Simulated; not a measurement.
```xyz
10

Br    1.5393    2.3741    0.6731
O    -1.0058    2.3468   -1.2631
O     0.3682    0.0081   -1.0048
Si    0.4707    1.6382   -1.1473
Si    0.7582   -1.2750   -0.0113
H    -1.6132    2.2666   -0.5211
H     1.2234    2.0256   -2.3524
H     0.3470   -2.5204   -0.7143
H     0.0206   -1.1605    1.2807
H     2.2256   -1.2978    0.2510
```

Geometry: PBE0-D3(BJ)/def2-SVP.

Level of theory: isolated molecule in a Gaussian basis; Kohn-Sham density functional theory, functional PBE0.

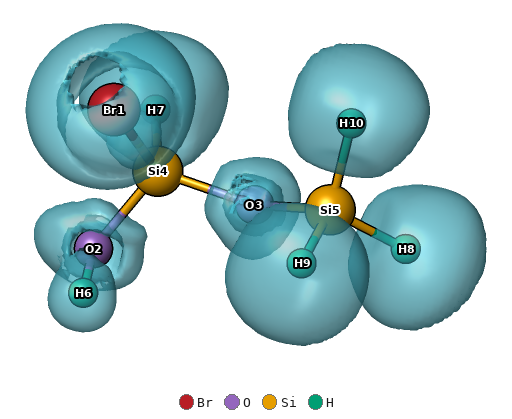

BrH$_{5}$O$_{2}$Si$_{2}$. Isosurface of the electron localisation function at 0.8 (cyan), seen at a tilt. Core shells and regions of very low density are left out.

**Identify the bonds, lone pairs and shells in this picture.**

The surface consists of one region between bonded Br–Si atoms (shared pairs), four regions around hydrogen nuclei, one ring or bowl of non-bonding electrons around Br, one region wrapped around O (its lone pairs, merged into a ring or cap) and one joined region spread over several atoms (H, O), in which their bonds and any lone pairs are merged.

Values along some short contacts:
Si–O (1.64 Å): the ELF peaks at about 0.85 between the atoms; a polar covalent bond. Si–Br (2.24 Å): the ELF peaks at about 0.90 between the atoms; a polar covalent bond.

Run time: the run behind this (10 atoms in its input) needed 26 s of wall time on 2 threads of AMD EPYC (Zen 3). Launch command: `dft run input.yaml --threads 2 --pin off --max-ram 4350MiB --events-out events.jsonl --progress --plain --runs-dir runs`. The host was shared with other jobs. The program was a development build.
